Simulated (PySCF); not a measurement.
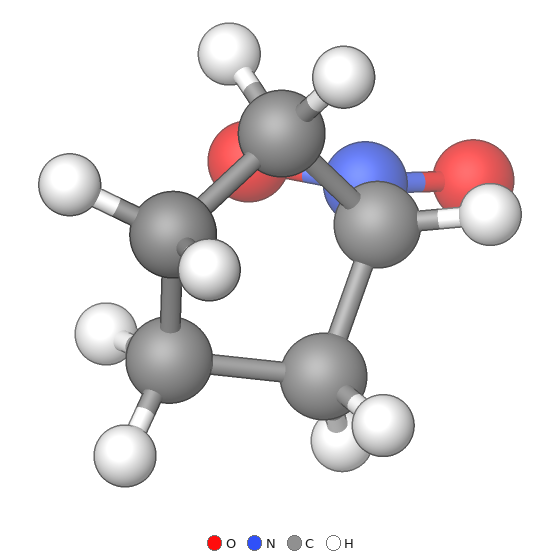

The molecule: C₅H₉NO₂, SMILES O=[N+]([O-])C1CCCC1.

Simulated rotational absorption lines between 26 and 40 GHz at 10 K: rigid rotor with the equilibrium constants and dipole of one optimised conformer (PBE0-D3(BJ)/def2-SVP, PySCF 2.14.0), commonest isotopes; no centrifugal distortion, hyperfine structure, internal rotation or nuclear-spin weights; lines within 1 MHz of each other are summed. Lines of different type are drawn apart.

> What are the rotational constants, and what kind of rotor is it?

Rotational constants A, B, C = 4.057, 1.553, 1.501 GHz; Ray's κ = −0.96, a near-prolate asymmetric top.

> Which dipole components drive the lines?

|μa|, |μb|, |μc| = 3.31, 0.31, 1.64 D; a-type lines carry 88 % of the intensity in this range.

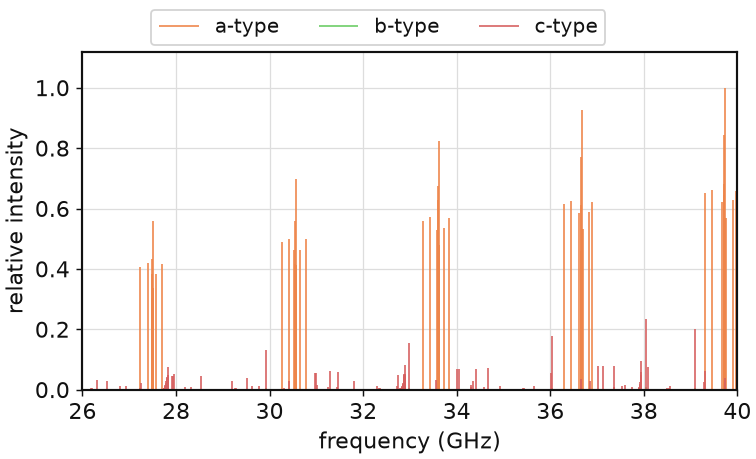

Note: coarse grid, loose stop and no frequency check, small forces are noise and the end may be a saddle.

Run time: the PBE0-D3(BJ)/def2-SVP geometry optimisation behind this (17 atoms in its input) needed 81 s (wall time) on one thread of Arm Neoverse V1, with a peak memory of 0.72 GiB. The host was shared, so the time is rough.
